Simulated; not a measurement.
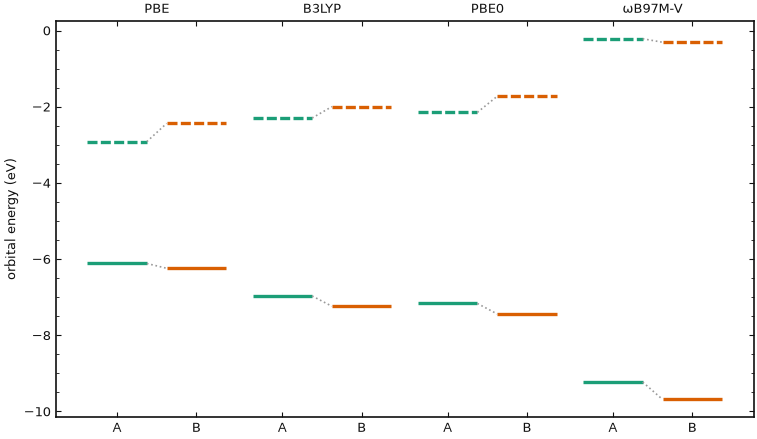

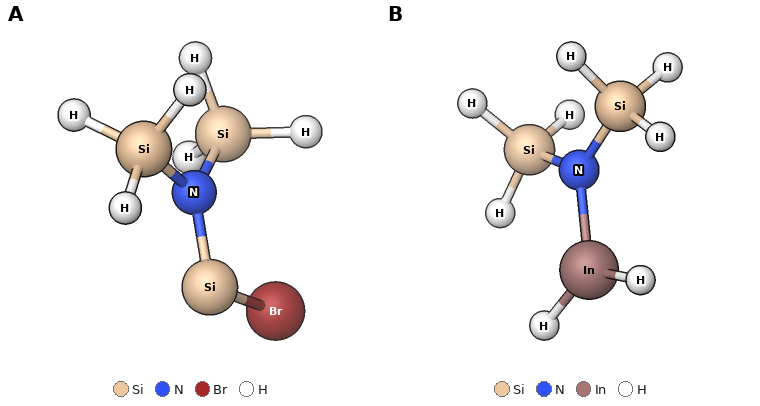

One change: A, Si₃NH₆Br (SMILES [SiH3]N([SiH3])[Si]Br), becomes B, InSi₂NH₈ (SMILES [SiH3][N]([SiH3])[InH2]). SiBr (bound through Si) on N is replaced by InH₂. HOMO (solid) and LUMO (dashed) computed in def2-TZVPP at PBE0-D4/def2-TZVP geometries, both minima by their frequencies, gas phase.

**What does the change do to HOMO and LUMO?**

PBE: the HOMO falls by 0.13 eV, the LUMO rises by 0.48 eV, and the separation goes from 3.20 to 3.80 eV. B3LYP: the HOMO falls by 0.27 eV, the LUMO rises by 0.30 eV, and the separation goes from 4.67 to 5.24 eV. PBE0: the HOMO falls by 0.28 eV, the LUMO rises by 0.42 eV, and the separation goes from 5.02 to 5.72 eV. ωB97M-V: the HOMO falls by 0.46 eV, the LUMO falls by 0.09 eV, and the separation goes from 9.01 to 9.38 eV.

**Do the functionals agree on the effect?**

Not on every direction; the HOMO shift lies between −0.46 and −0.13 eV and the LUMO shift between −0.09 and 0.48 eV, while the separations themselves differ by up to 5.8 eV between functionals.

Caveats: core potentials past krypton; spin-orbit coupling is left out, and with In it can shift these values; one conformer of each flexible molecule.
